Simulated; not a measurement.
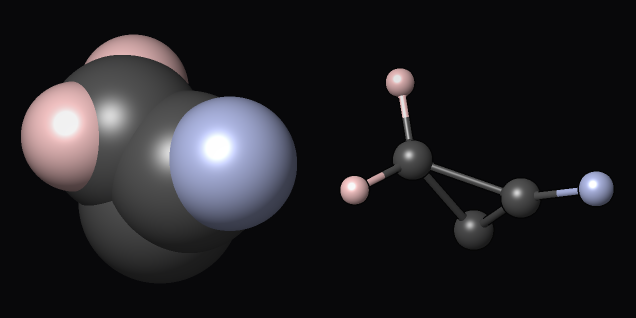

Two views of one molecule. Colours: fluorine light blue, carbon dark grey, hydrogen pink.

The species is neutral and a spin doublet. The computed structure is the end point of a PBE0-D4/def2-TZVP optimisation. No frequency run is at hand to confirm it as a minimum.

**Which formula does it have?**

C3H2F, 6 atoms: 3 carbon, 2 hydrogen and 1 fluorine.

**Count the bonded pairs by element.**

3 C–C, 2 C–H, 1 C–F. Sticks follow a distance rule.

**How many sets of symmetry-equivalent atoms are there?**

5: 1 F, 1 C, 1 C, 1 C, 2 H.

The parts below concern this one geometry. Atoms keep their numbers from picture to picture.

**Charges**

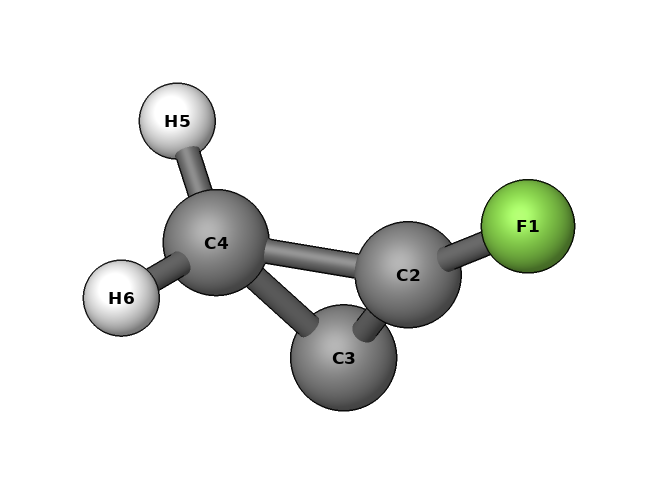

The questions are on Mulliken charges. No frequency run is at hand to confirm it as a minimum. Properties computed with UKS PBE0-D4/def2-TZVP.

Give the Mulliken charges atom by atom.

```
atom  value (e)
  F1      −0.13
  C2       0.22
  C3      −0.11
  C4      −0.23
  H5       0.12
  H6       0.12
```

**Electronic properties**

No frequency run is at hand to confirm it as a minimum. Method: UKS ωB97M-V/def2-TZVPP.

**Estimate the ⟨S²⟩ of the determinant.**

0.757.

**Dipole moment**

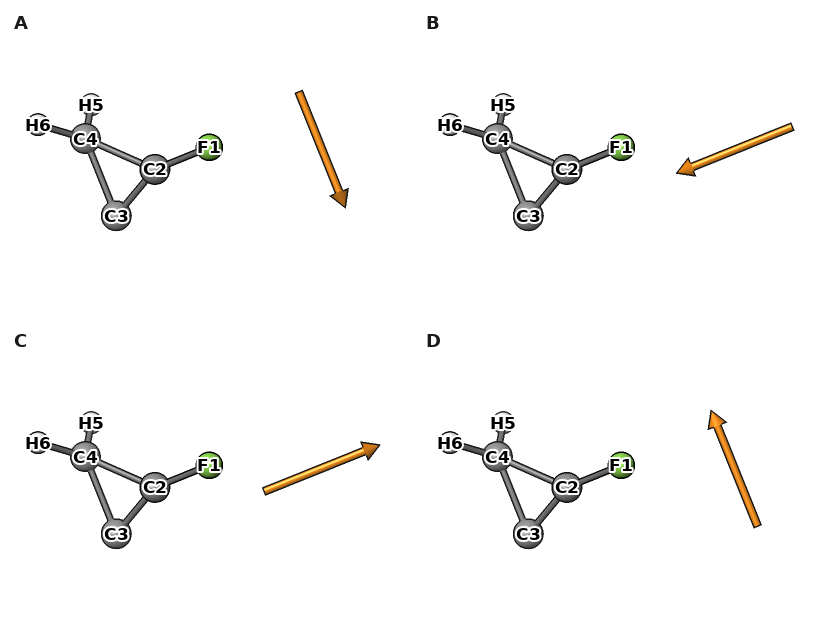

The same molecule four times, each with an arrow. No frequency run is at hand to confirm it as a minimum. Properties computed with UKS PBE0-D4/def2-TZVP.

**Which arrow points along the dipole moment, from the negative to the positive end?**

D. The dipole moment is 1.17 D; it points from the side of C3 to the side of H5, H6 (the outermost atoms at the two ends).

Mulliken values depend strongly on the basis set and can even reverse the polarity of a bond.

Wall times with 6 atoms in the input: wB97M-V/def2-TZVPP, 13 s; PBE0-D4/def2-TZVP, 18 s. They ran on 2 threads of Arm Neoverse V2. Launch command: `dft run in.yaml --threads 2 --pin off --events-out ev --progress --plain --max-ram 4352MiB`. Each time covers all that its run computed. The hosts were shared with other jobs. The program was a development build.
